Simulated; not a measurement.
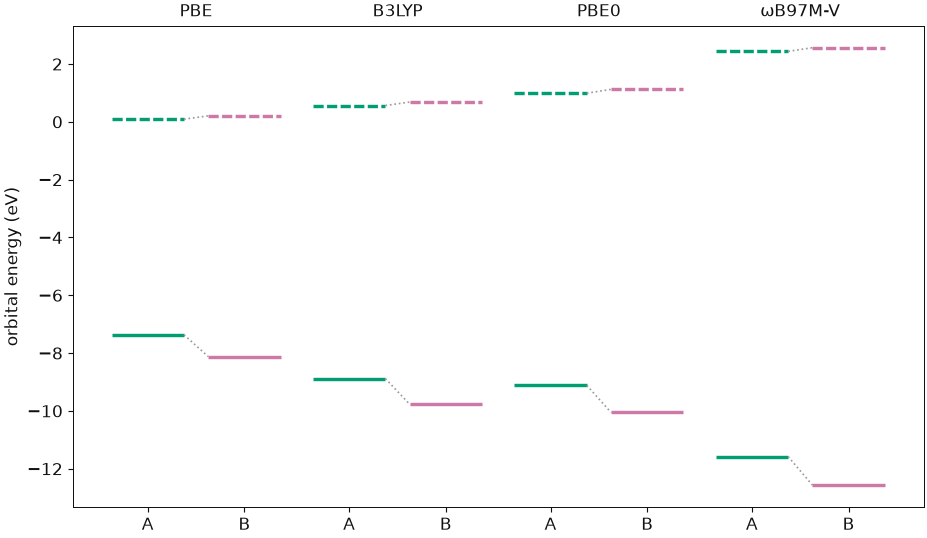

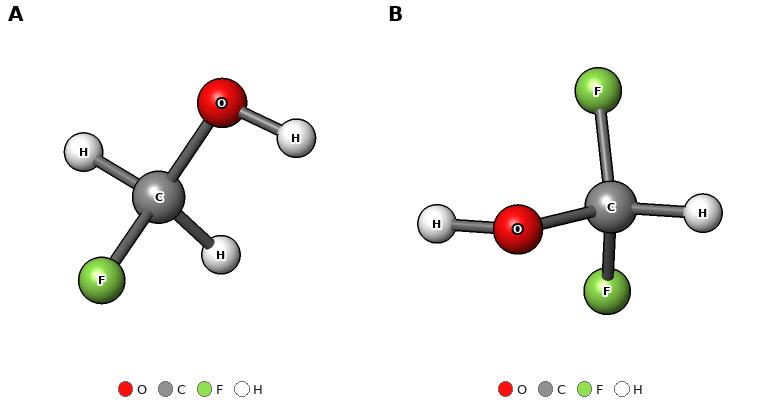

One change: A, CH₃FO (SMILES OCF), becomes B, CH₂F₂O (SMILES OC(F)F). H on C is replaced by F. HOMO (solid) and LUMO (dashed) computed in def2-TZVPP at PBE0-D4/def2-TZVP geometries, both minima by their frequencies, gas phase. Empty levels above zero depend strongly on the basis.

> What does the change do to HOMO and LUMO?

PBE: the HOMO falls by 0.75 eV, the LUMO rises by 0.11 eV, and the separation goes from 7.46 to 8.33 eV. B3LYP: the HOMO falls by 0.88 eV, the LUMO rises by 0.12 eV, and the separation goes from 9.45 to 10.45 eV. PBE0: the HOMO falls by 0.93 eV, the LUMO rises by 0.13 eV, and the separation goes from 10.11 to 11.17 eV. ωB97M-V: the HOMO falls by 0.98 eV, the LUMO rises by 0.13 eV, and the separation goes from 14.02 to 15.13 eV.

> Do the functionals agree on the effect?

They agree on the direction for both levels; the HOMO shift lies between −0.98 and −0.75 eV and the LUMO shift between 0.11 and 0.13 eV, while the separations themselves differ by up to 6.8 eV between functionals.
